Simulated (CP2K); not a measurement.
# C2H7BOSe (SMILES BC([SeH])OC): GFN1-xTB

Aim: the energy difference between two shapes of C2H7BOSe at GFN1-xTB, from 2 runs. 

The calculation is run with CP2K 2026.2.

3 further runs of the same task are left out: 3 set aside as unsound or not needed.

## Step 1: The structure to begin with

C2H7BOSe has 12 atoms, charge 0, and is taken as a singlet. As SMILES, `BC([SeH])OC`. Geometry: a rough force-field guess. This is one conformer, not always the lowest.

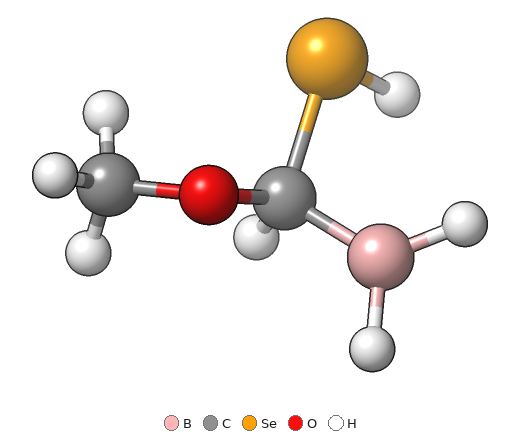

The structure, seen from a chosen angle (boron pink, carbon grey, selenium orange, oxygen red, hydrogen white).

## Step 2: Energy and gradient at GFN1-xTB

The input, job.inp:

```
&GLOBAL
  PROJECT job
  RUN_TYPE ENERGY_FORCE
  PRINT_LEVEL MEDIUM
&END

&FORCE_EVAL
  METHOD QUICKSTEP
  &DFT
    CHARGE 0
    MULTIPLICITY 1
    &QS
      METHOD XTB
      EPS_DEFAULT 1.0E-10
      &XTB
        GFN_TYPE 1
        CHECK_ATOMIC_CHARGES F
      &END
    &END
    &POISSON
      PERIODIC NONE
      POISSON_SOLVER ANALYTIC
    &END
    &SCF
      SCF_GUESS ATOMIC
      EPS_SCF 1.0E-06
      MAX_SCF 80
      ADDED_MOS 4
      &DIAGONALIZATION
        ALGORITHM STANDARD
      &END
      &MIXING
        METHOD DIRECT_P_MIXING
        ALPHA 0.4
      &END
      &SMEAR ON
        METHOD FERMI_DIRAC
        ELECTRONIC_TEMPERATURE [K] 300
      &END
    &END
    &PRINT
      &MOMENTS
        PERIODIC F
        REFERENCE COM
        MAX_MOMENT 1
      &END
      &MO ON
        ENERGIES T
        OCCUPATION_NUMBERS T
        NDIGITS 6
        &EACH
          QS_SCF 0
        &END
        ADD_LAST NUMERIC
      &END
      &HIRSHFELD OFF
      &END
    &END
  &END
  &SUBSYS
    &CELL
      ABC [angstrom] 18.8 20.3 20.6
      PERIODIC NONE
    &END
    &COORD
      B      9.007700    11.294150    11.312700
      C      9.049800     9.916050    10.591700
      Se     9.372200     8.553050    11.929400
      O     10.187800     9.968950     9.655000
      C      9.889200     9.017350     8.607900
      H      9.104800    11.465850    12.467300
      H      8.762200    12.303950    10.657900
      H      8.100600     9.745750    10.112300
      H      8.022100     8.777250    12.615000
      H     10.777900     9.010650     7.985000
      H      9.737900     7.996050     9.046500
      H      9.030000     9.330850     8.025700
    &END
  &END
  &PRINT
    &FORCES ON
    &END
  &END
&END
```

Launch:

```console
$ OMP_NUM_THREADS=1 cp2k.psmp -i job.inp -o job.out
```

What it wrote:

```text
CP2K| version string:                                       CP2K version 2026.2
[...]
 GLOBAL| Method name                                                        CP2K
[...]
 GLOBAL| Run type                                                   ENERGY_FORCE
[...]
                             - Atoms:                                         12
[...]
                             - Spherical basis functions:                     39
[...]
 Number of electrons:                                                         30
[...]
     1 P_Mix/Diag. 0.40E+00    0.0     0.63369686       -17.2670035761 -1.73E+01
[...]
    14 DIIS/Diag.  0.77E-06    0.0     0.00000074       -17.3779243501 -1.63E-13
  *** SCF run converged in    14 steps ***
[...]
  Fermi energy:                                                -0.32151849942928
[...]
 TB_DIPOLE| Moment [Debye]         -1.66350371      -1.30057897      -0.13855819
 TB_DIPOLE| Derivative [a.u.]       0.00000000       0.00000000       0.00000000
[...]
 ENERGY| Total FORCE_EVAL ( QS ) energy [hartree]            -17.377924350063196
 FORCES| Atomic forces [hartree/bohr]
 FORCES|   Atom     x               y               z               |f|
 FORCES|      1 -1.12673063E-02  3.10173299E-02 -1.54820237E-02   3.64516118E-02
 FORCES|      2  3.80571037E-02  2.29969469E-02  3.19732404E-03   4.45805517E-02
 FORCES|      3 -1.83377182E-02 -1.90481346E-02  1.74617607E-02   3.16862183E-02
 FORCES|      4 -5.19196378E-02 -2.70745496E-02  2.26696442E-03   5.85987982E-02
 FORCES|      5  2.17880865E-02  8.59273245E-04  1.92564661E-02   2.90907296E-02
 FORCES|      6  1.55319351E-03 -2.86024053E-03  5.52701161E-03   6.41414400E-03
 FORCES|      7  5.16694492E-03 -1.03483654E-02  5.11444065E-03   1.26468767E-02
 FORCES|      8 -5.09225238E-03 -3.36989347E-03 -1.18257227E-02   1.33092048E-02
 FORCES|      9  2.31417978E-02 -3.94198297E-03 -1.17347961E-02   2.62447609E-02
 FORCES|     10  2.52235474E-03 -2.67486141E-03 -5.63136935E-03   6.72528644E-03
 FORCES|     11 -4.96658850E-05  1.39019129E-02 -6.38741464E-03   1.52991737E-02
 FORCES|     12 -5.56290066E-03  5.42565068E-04 -1.76264100E-03   5.86064364E-03
 FORCES| Sum    -6.02816408E-16 -2.97396656E-16  2.15105711E-16
[...]
```

Run time: 0.36 s. Hardware: 1 thread of Arm Neoverse V1, shared host.

## Step 3: The distorted shape, same level

The input, calc.inp:

```
&FORCE_EVAL
  METHOD QS
  &DFT
    CHARGE 0
    MULTIPLICITY 1
    # Quickstep
    &QS
      METHOD XTB
      EPS_DEFAULT 1.0E-10
      &XTB
        GFN_TYPE 1
        CHECK_ATOMIC_CHARGES F
      &END XTB
    &END QS
    &POISSON
      PERIODIC NONE
      POISSON_SOLVER ANALYTIC
    &END POISSON
    # SCF settings
    &SCF
      SCF_GUESS ATOMIC
      EPS_SCF 1.0E-06
      MAX_SCF 80
      ADDED_MOS 4
      &DIAGONALIZATION
        ALGORITHM STANDARD
      &END DIAGONALIZATION
      &MIXING
        METHOD DIRECT_P_MIXING
        ALPHA 0.4
      &END MIXING
      &SMEAR ON
        METHOD FERMI_DIRAC
        ELECTRONIC_TEMPERATURE [K] 300
      &END SMEAR
    &END SCF
    # extra output
    &PRINT
      &MOMENTS
        PERIODIC F
        REFERENCE COM
        MAX_MOMENT 1
      &END MOMENTS
      &MO ON
        ENERGIES T
        OCCUPATION_NUMBERS T
        NDIGITS 6
        &EACH
          QS_SCF 0
        &END EACH
        ADD_LAST NUMERIC
      &END MO
      &HIRSHFELD OFF
      &END HIRSHFELD
    &END PRINT
  &END DFT
  &SUBSYS
    &CELL
      ABC [angstrom] 18.9 20.1 20.7
      PERIODIC NONE
    &END CELL
    &COORD
      B      8.945789    11.285136    11.307394
      C      9.029473     9.734750    10.548509
      Se     9.441144     8.509464    11.989879
      O     10.306673     9.876832     9.709796
      C      9.971707     8.862684     8.611391
      H      9.144469    11.445260    12.515498
      H      8.807705    12.093012    10.683564
      H      8.192520     9.730392    10.051905
      H      7.985155     8.709646    12.690634
      H     10.914845     8.931034     8.009366
      H      9.703088     8.006988     9.109116
      H      9.032526     9.117260     8.025250
    &END COORD
  &END SUBSYS
  &PRINT
    &FORCES ON
    &END FORCES
  &END PRINT
&END FORCE_EVAL
&GLOBAL
  PROJECT_NAME calc
  RUN_TYPE ENERGY_FORCE
  PRINT_LEVEL MEDIUM
&END GLOBAL
```

Launch:

```console
$ OMP_NUM_THREADS=1 cp2k.psmp calc.inp > calc.out
```

What it wrote:

```text
CP2K| version string:                                       CP2K version 2026.2
[...]
 GLOBAL| Method name                                                        CP2K
[...]
 GLOBAL| Run type                                                   ENERGY_FORCE
[...]
                             - Atoms:                                         12
[...]
                             - Spherical basis functions:                     39
[...]
 Number of electrons:                                                         30
[...]
     1 P_Mix/Diag. 0.40E+00    0.0     1.74499769       -17.1680421765 -1.72E+01
[...]
    15 DIIS/Diag.  0.19E-06    0.0     0.00000026       -17.3068697741 -3.58E-12
  *** SCF run converged in    15 steps ***
[...]
  Fermi energy:                                                -0.32394263412612
[...]
 TB_DIPOLE| Moment [Debye]         -1.93327616      -1.16395838      -0.34654306
 TB_DIPOLE| Derivative [a.u.]       0.00000000       0.00000000       0.00000000
[...]
 ENERGY| Total FORCE_EVAL ( QS ) energy [hartree]            -17.306869774137020
 FORCES| Atomic forces [hartree/bohr]
 FORCES|   Atom     x               y               z               |f|
 FORCES|      1  2.33384346E-02 -1.04992179E-01  5.52900488E-02   1.20933989E-01
 FORCES|      2  1.34235242E-01  8.87358832E-02  8.14633512E-02   1.80359183E-01
 FORCES|      3 -4.39744467E-02 -1.62715097E-02  1.86994127E-02   5.04795208E-02
 FORCES|      4 -9.16938837E-02 -5.06219163E-02 -1.80749865E-02   1.06287590E-01
 FORCES|      5  3.05997017E-02  8.30241478E-02 -4.95568716E-03   8.86222867E-02
 FORCES|      6 -4.91569762E-03 -5.86358706E-03 -1.88820810E-02   2.03734807E-02
 FORCES|      7 -1.52244391E-02  8.75969066E-02 -6.40207769E-02   1.09561222E-01
 FORCES|      8 -8.26151426E-02 -1.99606619E-02 -6.09263295E-02   1.04573933E-01
 FORCES|      9  4.28083659E-02 -6.34210970E-03 -1.94400816E-02   4.74414936E-02
 FORCES|     10 -2.06867039E-02 -1.47841056E-02  3.93646885E-03   2.57294634E-02
 FORCES|     11  3.54967979E-03 -4.93016337E-02  1.82197978E-02   5.26802842E-02
 FORCES|     12  2.45788891E-02  8.78076530E-03  8.69086325E-03   2.75091754E-02
 FORCES| Sum     2.15105711E-16  1.80411242E-16 -2.08166817E-16
[...]
```

Run time: 0.36 s. Hardware: 1 thread of Arm Neoverse V1, shared host.

## Step 4: Outcome

At GFN1-xTB:

```
                                                  quantity          value
                                 first shape: total energy   -17.37792 Eh
    first shape: dipole moment (from atomic charges alone)         2.12 D
                                  first shape: HOMO energy      -10.24 eV
                                  first shape: LUMO energy       -7.85 eV
                                first shape: HOMO–LUMO gap        2.39 eV
                            first shape: dispersion energy  -10.90 kJ/mol
                     first shape: largest force on an atom     3.013 eV/Å
                             distorted shape: total energy   -17.30687 Eh
distorted shape: dipole moment (from atomic charges alone)         2.28 D
                              distorted shape: HOMO energy      -10.12 eV
                              distorted shape: LUMO energy       -7.92 eV
                            distorted shape: HOMO–LUMO gap        2.20 eV
                        distorted shape: dispersion energy  -10.87 kJ/mol
                 distorted shape: largest force on an atom     9.274 eV/Å
                    energy change with the atoms displaced       1.933 eV
```

**Reading.** With the atoms displaced the energy rises by 1.93 eV (45 kcal/mol). The first shape isn't relaxed at this level, so the change isn't measured from a minimum. The largest force (first shape) is 3.01 eV/Å: the shape isn't a stationary point for this species at this level. The dipole (first shape) comes from point charges on the atoms alone, without atomic dipoles, so it is partial. The dipole (distorted shape) comes from point charges on the atoms alone, without atomic dipoles, so it is partial.
